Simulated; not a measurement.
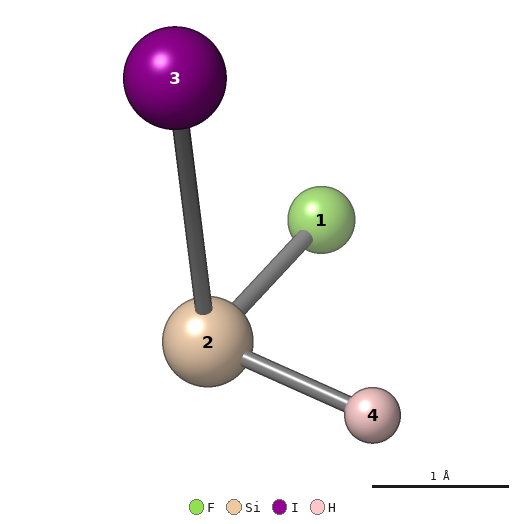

The picture comes from a calculation with the program.

Orthographic view. Depth is shown by fading: the farther an atom, the more it takes the colour of the background. State: charge −1, singlet. Geometry: atoms displaced at random (about 0.03 Å) from a stationary point of GFN2-xTB.

Write a MOL file (V2000) with the atoms in numerical order, bonds sorted by atom number with the orders drawn, and coordinates in the frame of the picture: x right, y up, z towards the viewer, origin at the mean position.

```
FHISi
                    3D

  4  3  0  0  0  0  0  0  0  0999 V2000
    0.3800    0.3200   -1.4900 F   0  0  0  0  0  0  0  0  0  0  0  0
   -0.4500   -0.5700   -0.3100 Si  0  0  0  0  0  3  0  0  0  0  0  0
   -0.6900    1.3700    1.5300 I   0  0  0  0  0  0  0  0  0  0  0  0
    0.7600   -1.1200    0.2700 H   0  0  0  0  0  0  0  0  0  0  0  0
  1  2  1  0
  2  3  1  0
  2  4  1  0
M  CHG  1   2  -1
M  END
```

The CCSD(T)/def2-TZVPPD run behind this (4 atoms in its input) took 2.9 min of wall time on 4 threads (processor not recorded). The program was a development build.
